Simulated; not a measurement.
# Ni (fcc type): how the settings move a single-point run

Question: which choices in the input matter for Ni (fcc type)?

Method: reference: DFT, PBEsol, all-electron PAW with datasets made for the crystal, scalar-relativistic.

2 further runs of the same task are left out: 1 that didn't finish, 1 set aside as unsound or not needed. Runs told in other sessions of the task aren't counted.

### 1 Starting point

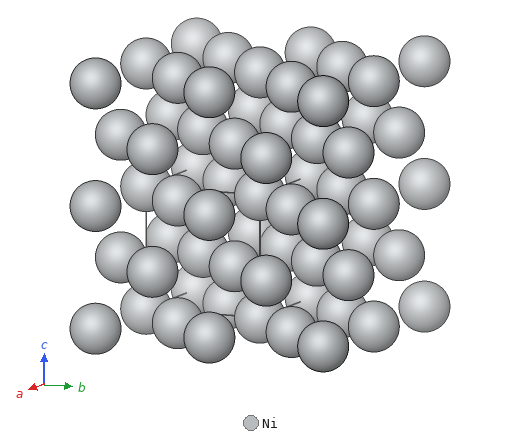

Start, viewed slightly off an axis; nickel light grey. 2×2×2 cells are drawn. Atoms on the faces are drawn again on the opposite ones. The cell drawn here is the conventional one.

Coordinates:

```cif
data_structure
_symmetry_space_group_name_H-M 'Fm-3m'
_symmetry_Int_Tables_number 225
_cell_length_a 3.4633
_cell_length_b 3.4633
_cell_length_c 3.4633
_cell_angle_alpha 90.000
_cell_angle_beta 90.000
_cell_angle_gamma 90.000
_cell_volume 41.54
loop_
_atom_site_label
_atom_site_type_symbol
_atom_site_symmetry_multiplicity
_atom_site_Wyckoff_symbol
_atom_site_fract_x
_atom_site_fract_y
_atom_site_fract_z
_atom_site_occupancy
Ni1 Ni 4 a 0.00000 0.00000 0.00000 1
```

### 2 Baseline

input.yaml reads:

```yaml
crystal:
  lattice:
    - [0.0, 1.7316709324, 1.7316709324]
    - [1.7316709324, 0.0, 1.7316709324]
    - [1.7316709324, 1.7316709324, 0.0]
  atoms:
    - { symbol: Ni, position: [0.0, 0.0, 0.0], spin: 1.0 }
magnetization:
  spin_polarized: true
kpoints:
  mp_grid: { grid: [19, 19, 19] }
scf:
  occupations: { method: fermi_dirac, width: 0.05 }
hamiltonian:
  xc: pbesol
  pseudopotentials: { kind: all_electron, datasets: crystal }
output:
  forces: true
  stress: true
  eigenvalues: true
```

Started as:

```console
> dft run input.yaml --threads 1 --pin off --max-ram 3072MiB --backend cpu --events-out ev --progress --plain --runs-dir out
```

From the output:

```text
[...]
Basis set: ecut = 340 eV, 169 PW (Γ), exchange–correlation on 36×36×36 points (8 copies of the dense FFT grid, shifted against one another)
[...]
Magnetic group: BNS 225.116 (UNI 1618), of the structure as read, at distance tolerance 2.2e-5 Å
k-points: 220 of 6859
[...]
SCF iter   1: F=—  HF=-41348.189450 eV  |F-HF|=—  |Δ(HF+E_count)|=         —  Δρ=1.61e-2 (↑1.61e-2 ↓1.10e-2)  dr2=1.62e-2  dr2_m=7.60e-4  M=0.613 μB ∫|m|=0.692 μB  β_m=0.30  ethr=8.22e-5  ⟨swp⟩=3.3  Hψ=34632  notcnv=0
preconditioner: auto → none  [metal: Δε(μ)=0.007 eV  Ē_g=17.654 eV  σ=0.050 eV  W_gap=0.04  n_scr=0 (ndim 8)  ℏωp=36.4 eV  f_vac=0.000  D(μ)=1.81/eV (n_scr^D=26)]
SCF iter   2: F=—  HF=-41348.145816 eV  |F-HF|=—  |Δ(HF+E_count)|=   4.36e-2  Δρ=1.90e-2 (↑1.83e-2 ↓1.90e-2)  dr2=7.02e-2  dr2_m=3.37e-4  M=0.637 μB ∫|m|=0.714 μB  β_m=0.33  ethr=8.22e-5  ⟨swp⟩=3.0  Hψ=15776  notcnv=0
[...]
SCF iter   8: F=—  HF=-41348.129620 eV  |F-HF|=—  |Δ(HF+E_count)|=   2.89e-8  Δρ=2.88e-5 (↑6.42e-6 ↓2.88e-5)  dr2=8.13e-8  dr2_m=1.50e-8  M=0.621 μB ∫|m|=0.702 μB  β_m=0.96  ethr=5.69e-10  ⟨swp⟩=2.0  Hψ=10295  notcnv=0
SCF iter   9: F=-41348.129620 eV  HF=-41348.129620 eV  |F-HF|=1.46e-11  |Δ(HF+E_count)|=   3.12e-8  Δρ=1.06e-6 (↑1.06e-6 ↓7.84e-7)  dr2=1.40e-11  dr2_m=7.68e-11  M=0.621 μB ∫|m|=0.702 μB  ethr=4.52e-10  ⟨swp⟩=2.6  Hψ=11200  notcnv=0
[...]
SCF converged after 9 iterations
Magnetization: 0.6212 μB (9.3106 up, 8.6894 down)
[...]
Free energy (F): -41348.129622 eV
[...]
E sigma→0 (E₀):  -41348.122364 eV
[...]
Fermi energy:    19.215957 eV
[...]
  P = ⅓ Tr σ = -0.0081 GPa (-0.081 kbar)
[...]
```

It took 28 s on 1 thread of Arm Neoverse V1, shared host; peak memory 0.66 GiB.

### 3 Changing settings: occupations.method methfessel_paxton, occupations.width 0.025, mixing.algorithm anderson, mixing.beta 0.5

input.yaml: that of step 2 with these lines changed.

```diff
@@ -12,3 +12,4 @@
 scf:
-  occupations: { method: fermi_dirac, width: 0.05 }
+  occupations: { method: methfessel_paxton, width: 0.025 }
+  mixing: { algorithm: anderson, beta: 0.5 }
 hamiltonian:
```

Started as:

```console
> dft run input.yaml --threads 1 --pin off --max-ram 3072MiB --backend cpu --events-out ev --progress --plain --runs-dir out
```

Log:

```text
hamiltonian.pseudopotentials.datasets: crystal makes datasets for this crystal and solves the spheres of its atoms anew in each pass: cutoff 340.0 eV, the density's 1700.0 eV; for an error of 0.50 meV an atom under PBE, 0.5 meV for the cell; an energy difference from a run of another recipe may be off by several times the error for the cell, under r2SCAN by more, where some 0.1 meV an atom stays at smaller errors; Ni in spheres of 1.222 Å, 18 of its electrons in bands
Engine: dft
Pseudopotentials: kind: all_electron
Pseudopotential: Ni, paw, valence charge 18, recommended cutoff 340 eV (normal), Koelling and Harmon's equation, gaussian nucleus
Functional definition: PBEsol
  exchange = pbesol_x
  correlation = pbesol_c
a search for the magnetic state begins, with frozen cores and fixed partial waves. It gives no result and prints no iterations
the search for the magnetic state of this step took 15 SCF iterations with frozen cores. It stayed in its first state, in which the spheres begin
Crystal: 1 atoms, lattice volume = 10.385 Å³
Basis set: ecut = 340 eV, 169 PW (Γ), exchange–correlation on 36×36×36 points (8 copies of the dense FFT grid, shifted against one another)
Bands: 14, of which v1, the nominal top of the filled ones, is band 9 counted from 1 (8 counted from 0)
Symmetry: 48 space group operations
Space group: Fm-3m (ITA 225), of the structure as read, at distance tolerance 2.2e-5 Å
Magnetic group: BNS 225.116 (UNI 1618), of the structure as read, at distance tolerance 2.2e-5 Å
k-points: 220 of 6859
Non-local potential: Ni, projectors of the file, l = 0: 3, l = 1: 2, l = 2: 2
PAW form: soft (Blöchl's): semilocal exchange-correlation on the pseudo side does not see the compensation charge
PAW one-centre angular grid: Ni, 590 points (default); XC on its mesh's 1895 points in the sphere
Initial density: read from a saved state, or passed on in memory by an earlier SCF of this step, an earlier step, the calling program or the single point that the run made first
Starting moments: Σ|m| = 1 μB on 1 of 1 site; this step starts from the density that it was given
Initial wavefunctions: pseudopotential atomic-orbital guess
Functional: x = pbesol(κ = 0.804, μ = 0.12345679012345678), c = pbesol(β = 0.046)
iter 1 solved again at ethr=8.26e-5 eV; its pass at ethr=1.00e-1 eV (dr2=1.49e-2 eV) is discarded
SCF iter   1: F=—  HF=-41348.182480 eV  |F-HF|=—  |Δ(HF+E_count)|=         —  Δρ=1.64e-2 (↑1.64e-2 ↓1.09e-2)  dr2=1.62e-2  dr2_m=9.12e-4  M=0.651 μB ∫|m|=0.732 μB  β_m=2.00  ethr=8.26e-5  ⟨swp⟩=3.3  Hψ=34649  notcnv=0
preconditioner: auto → none  [metal: Δε(μ)=0.006 eV  Ē_g=17.700 eV  σ=0.025 eV  W_gap=0.21  n_scr=0 (ndim 8)  ℏωp=36.4 eV  f_vac=0.000  D(μ)=1.88/eV (n_scr^D=26)]
SCF iter   2: F=—  HF=-41348.157663 eV  |F-HF|=—  |Δ(HF+E_count)|=   2.48e-2  S|Δr|=    0.00e0  Δρ=3.21e-2 (↑1.72e-2 ↓3.21e-2)  dr2=1.51e-1  dr2_m=6.06e-3  M=0.699 μB ∫|m|=0.776 μB  β_m=2.00  ethr=8.26e-5  ⟨swp⟩=3.0  Hψ=16734  notcnv=0  κ⁻¹=1.0e0(r=1)
SCF iter   3: F=—  HF=-41348.121143 eV  |F-HF|=—  |Δ(HF+E_count)|=   3.65e-2  S|Δr|=    0.00e0  Δρ=7.64e-3 (↑7.64e-3 ↓5.02e-3)  dr2=3.30e-3  dr2_m=9.58e-4  M=0.664 μB ∫|m|=0.743 μB  β_m=2.00  ethr=8.26e-5  ⟨swp⟩=3.0  Hψ=15464  notcnv=0  κ⁻¹=3.5e-1(r=2)
SCF iter   4: F=—  HF=-41348.118703 eV  |F-HF|=—  |Δ(HF+E_count)|=   2.44e-3  S|Δr|=    0.00e0  Δρ=4.93e-3 (↑4.93e-3 ↓2.80e-3)  dr2=6.64e-4  dr2_m=1.28e-3  M=0.656 μB ∫|m|=0.739 μB  β_m=2.00  ethr=1.83e-5  ⟨swp⟩=2.5  Hψ=11400  notcnv=0  κ⁻¹=1.4e-2(r=3)
SCF iter   5: F=—  HF=-41348.122060 eV  |F-HF|=—  |Δ(HF+E_count)|=   3.36e-3  S|Δr|=    0.00e0  Δρ=1.28e-3 (↑7.60e-4 ↓1.28e-3)  dr2=1.85e-4  dr2_m=2.32e-5  M=0.661 μB ∫|m|=0.742 μB  β_m=2.00  ethr=3.69e-6  ⟨swp⟩=2.6  Hψ=13580  notcnv=0  κ⁻¹=1.4e-2(r=3)
SCF iter   6: F=—  HF=-41348.122190 eV  |F-HF|=—  |Δ(HF+E_count)|=   1.30e-4  S|Δr|=    0.00e0  Δρ=7.04e-4 (↑4.68e-4 ↓7.04e-4)  dr2=4.41e-5  dr2_m=1.36e-5  M=0.661 μB ∫|m|=0.742 μB  β_m=2.00  ethr=1.03e-6  ⟨swp⟩=2.0  Hψ=10184  notcnv=0  κ⁻¹=2.1e-4(r=4)
iter 7 solved again at ethr=7.55e-9 eV; its pass at ethr=2.45e-7 eV (dr2=1.36e-6 eV) is discarded
SCF iter   7: F=—  HF=-41348.122242 eV  |F-HF|=—  |Δ(HF+E_count)|=   5.18e-5  S|Δr|=    0.00e0  Δρ=1.53e-4 (↑1.28e-4 ↓1.53e-4)  dr2=1.36e-6  dr2_m=1.45e-6  M=0.661 μB ∫|m|=0.742 μB  β_m=2.00  ethr=7.55e-9  ⟨swp⟩=2.0  Hψ=20721  notcnv=0  κ⁻¹=1.0e-5(r=5)
SCF iter   8: F=—  HF=-41348.122246 eV  |F-HF|=—  |Δ(HF+E_count)|=   4.74e-6  S|Δr|=    0.00e0  Δρ=5.77e-5 (↑4.55e-5 ↓5.77e-5)  dr2=2.04e-7  dr2_m=1.88e-7  M=0.661 μB ∫|m|=0.742 μB  β_m=2.00  ethr=7.55e-9  ⟨swp⟩=3.0  Hψ=12248  notcnv=0  κ⁻¹=1.7e-6(r=6)
SCF iter   9: F=—  HF=-41348.122247 eV  |F-HF|=—  |Δ(HF+E_count)|=   2.26e-7  S|Δr|=    0.00e0  Δρ=2.48e-5 (↑2.31e-5 ↓2.48e-5)  dr2=2.20e-8  dr2_m=4.71e-8  M=0.661 μB ∫|m|=0.742 μB  β_m=2.00  ethr=1.14e-9  ⟨swp⟩=3.0  Hψ=11026  notcnv=0  κ⁻¹=8.5e-7(r=7)
SCF iter  10: F=-41348.122247 eV  HF=-41348.122247 eV  |F-HF|=5.74e-9  |Δ(HF+E_count)|=   1.65e-7  S|Δr|=    0.00e0  Δρ=4.75e-6 (↑4.75e-6 ↓3.78e-6)  dr2=4.55e-10  dr2_m=1.58e-9  M=0.661 μB ∫|m|=0.742 μB  ethr=1.22e-10  ⟨swp⟩=3.0  Hψ=12541  notcnv=0
24 of the run's printed levels, from 40.14 eV on, may lie off, as they stand: their residual norms reach 1.7 eV (residual_norms_ev in the JSON report holds each one's)
SCF 1 converged in 10 iterations: F = -41348.122248 eV  dr2 = 4.55e-10
  Residual-converged pass: ⟨swp⟩=1.8  Hψ=7786  notcnv=0  max |occ|·‖R‖ = 3.7e-6 eV (tolerance 3.7e-6 eV)  dr2=4.57e-10  dr2_m=1.58e-9  dr2_onsite=1.60e-8  max |Δocc| = 1.0e-10
this state was not tested for a lower state beside it, because cold or Methfessel-Paxton smearing, or corrected tetrahedra, fill the levels in a way that the test cannot read (fill_not_monotonic; see scf.lower_state_search)
SCF converged after 10 iterations
Magnetization: 0.6610 μB (9.3305 up, 8.6695 down)
Absolute magnetization: 0.7417 μB (∫|ρ↑−ρ↓|)
Spin contamination: -0.0755 ħ² per cell (⟨S²⟩ above its minimum at these occupations)
Per-site moments (μB) at R_I (Å): [(0.6959064188304415, 1.010192913744029)]
Free energy (F): -41348.122248 eV
Harris-Foulkes:  -41348.122248 eV  (|F-HF|=5.74e-9)
Internal energy: -41348.122218 eV  (E = F + TS)
E sigma→0 (E₀):  -41348.122241 eV
Entropy (-TS):   -0.000030 eV (-0.030 meV/atom)
Past the cutoff: the bands carry plane waves up to 1.75 times it, of which those up to 1.5 times it add -0.000630 eV an atom, each by itself; the spheres take 0.000227 eV an atom off the energy for waves past 1.75 times it
By the cutoff:   a pressure is off by up to 0.008 GPa (1.2 times the spheres' own share and the shells' term, over an atom's volume, and 0.004 GPa: a bound that held against runs at twice the plane waves)
Past the cutoffs: a stress includes 0.0010 GPa for waves and charges beyond them, in addition to the slope of what the spheres take
In the spheres:  the bands' charges fall short by 4.2e-7 e at most (sound up to 1e-3)
Fermi energy:    19.229377 eV
--- Per-component energies (eV) ---
  The terms above E_closure are by the made datasets' own strengths, without shells solved beside the bands.
--- Forces (eV/Å), atoms counted from 1 ---
  atom   1  Ni     0.00000000     0.00000000     0.00000000
  max |Σ_I F_I| component: 1.23e-32 eV/Å
--- Stress (GPa, compression-positive) ---
        0.111407      -0.000000       0.000000
       -0.000000       0.111407       0.000000
        0.000000       0.000000       0.111407
  P = ⅓ Tr σ = 0.1114 GPa (1.114 kbar)
--- Band table (eV; the first three rows and the last of 440) ---
  k-point 0 ↑: bands = ["-84.2574", "-44.6337", "-44.6337", "-44.6337", "9.7129", "16.6130", "16.6130", "16.6130", "17.8789", "17.8789", "43.0005"]
  k-point 1 ↑: bands = ["-84.2562", "-44.6409", "-44.6347", "-44.6347", "9.8253", "16.5818", "16.6394", "16.6394", "17.8673", "17.8673", "42.6958"]
  k-point 2 ↑: bands = ["-84.2529", "-44.6616", "-44.6377", "-44.6377", "10.1581", "16.4964", "16.7099", "16.7099", "17.8409", "17.8409", "41.1823"]
  k-point 219 ↓: bands = ["-83.3326", "-43.9700", "-43.9596", "-43.8865", "15.5678", "16.3810", "16.6573", "18.4287", "19.6141", "26.9569", "27.2313"]
```

It took 32 s on 1 thread of Arm Neoverse V1, shared host; peak memory 0.66 GiB.

Changing the smearing and mixing hardly moves the energy: +0.1 meV/atom. Cost: 10 SCF cycles against 9.

### 4 Comparison

```tsv
run	ending	energy change	pressure (GPa)	abs. moment (μB)	force (eV/Å)	cycles	time
reference	converged	0	0.0	0.70	0.00	9	28 s
1: occupations.method methfessel_paxton, occupations.width 0.025, mixing.algorithm anderson, mixing.beta 0.5	converged	+0.1 meV/atom (σ→0)	0.1	0.74	0.00	10	32 s
```

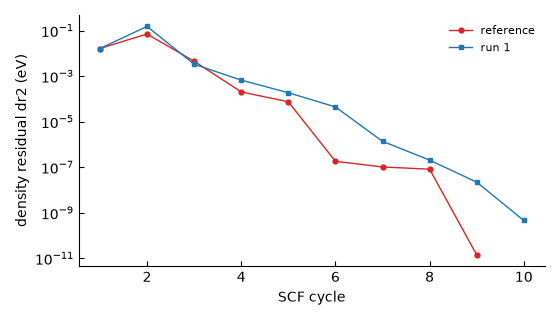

Residual by cycle in the longest SCF loop of each run; runs are numbered as in the table.

**Reading.** Changing the smearing and mixing hardly moves the energy: +0.1 meV/atom. Cost: 10 SCF cycles against 9.
